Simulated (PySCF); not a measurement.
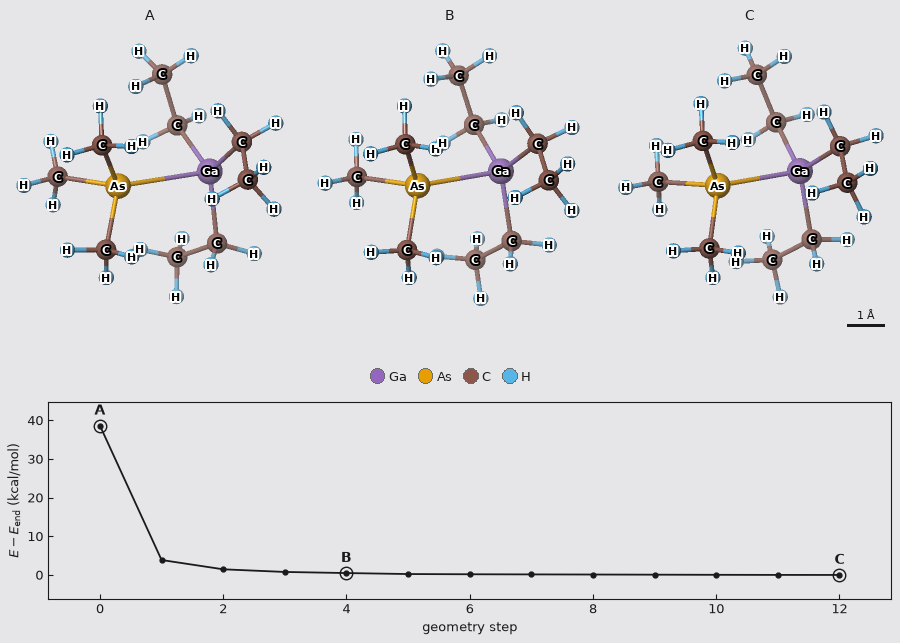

Frames of a relaxation of C9H24AsGa, marked on the history of the run. A ball-and-stick model, seen at a tilt.

The start comes from GFN2-xTB. Its atoms were then displaced at random by about 0.03 Å.

Method: PySCF, PBE0-D3(BJ)/def2-SVP geometry optimisation, gas phase. 

Q: Describe the path.

A: Over 12 geometry steps the energy falls by 38.6 kcal/mol. An H atom moves most after the best rigid fit: 0.47 Å. By element the largest moves are H 0.47 Å, Ga 0.28 Å, C 0.23 Å, As 0.02 Å. Some distances before and after: As–Ga 2.868 → 2.618 Å, C–H 1.213 → 1.105 Å, C–H 1.000 → 1.099 Å, C–Ga 2.102 → 2.006 Å. Bond angles that change, for instance: H–C–H 99.7° → 109.7°, Ga–C–H 116.3° → 106.9°, C–C–H 102.9° → 112.0°. Cost: 30 min on 2 threads of Intel(R) Xeon(R) Processor @ 2.50GHz, with other jobs on the host. From step 0 to 4: an H atom moves most (0.32 Å), energy −38.1 kcal/mol. From step 4 to 12: an H atom moves most (0.30 Å), energy −0.49 kcal/mol.

| step | E − E(0), kcal/mol |
| --- | --- |
| 0 | 0.00 |
| 1 | -34.76 |
| 2 | -37.17 |
| 3 | -37.85 |
| 4 | -38.14 |
| 5 | -38.39 |
| 6 | -38.45 |
| 7 | -38.49 |
| 8 | -38.52 |
| 9 | -38.56 |
| 10 | -38.59 |
| 11 | -38.62 |
| 12 | -38.63 |
